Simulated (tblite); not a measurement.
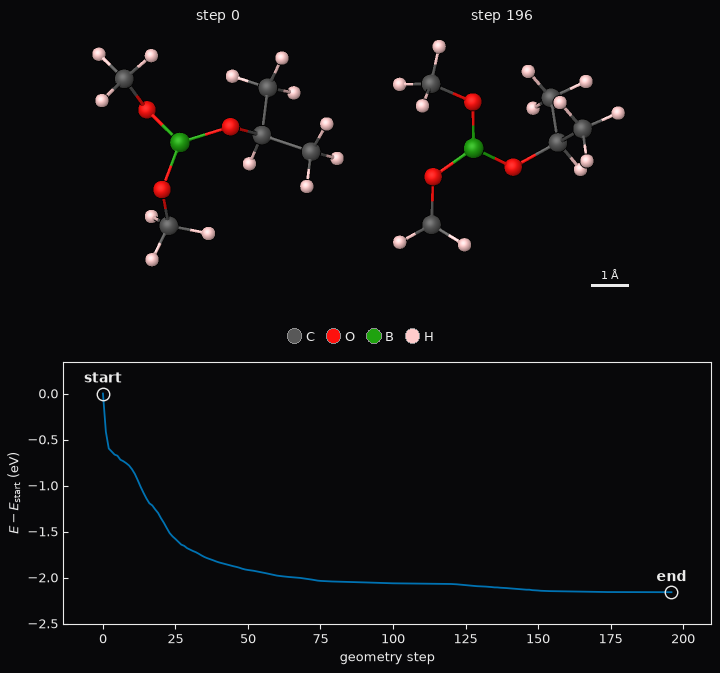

First and last geometry of a relaxation of C5H13BO3, with the history of the run. A ball-and-stick model, seen at a tilt.

These are results of GFN2-xTB geometry optimisation, gas phase in tblite, not measurements. 

Read the history and describe the run.

It converged. An O atom moves most after the best rigid fit: 1.67 Å. Largest moves by element: O 1.67 Å, H 1.63 Å, C 0.88 Å, B 0.45 Å. Among the contacts that change: B–O 1.487 → 1.358 Å, B–O 1.474 → 1.367 Å, C–H 1.116 → 1.087 Å, C–O 1.393 → 1.410 Å. Among the angles between lasting bonds that change: B–O–C 111.5° → 125.6°, B–O–C 107.8° → 120.7°, C–O–B 110.0° → 121.4°. Among other motions, groups turn about C–O by about 160°, C–O by about 120°, B–O by about 90°. Over 196 geometry steps the energy falls by 2.159 eV.

```csv
step,"E − E(0), eV"
0,0.0000
1,-0.4153
2,-0.5976
3,-0.6313
4,-0.6634
5,-0.6762
6,-0.7192
7,-0.7351
8,-0.7566
9,-0.7822
10,-0.8225
20,-1.3549
30,-1.6963
39,-1.8249
49,-1.9122
59,-1.9737
69,-2.0084
79,-2.0428
88,-2.0503
98,-2.0616
108,-2.0663
118,-2.0688
127,-2.0888
137,-2.1107
147,-2.1321
157,-2.1490
167,-2.1542
176,-2.1578
186,-2.1585
196,-2.1592
```

The GFN2-xTB geometry optimisation behind this (22 atoms in its input) needed 2.6 s of wall time on one thread of Arm Neoverse N1, with a peak memory of 0.18 GiB. The host was shared with other jobs.
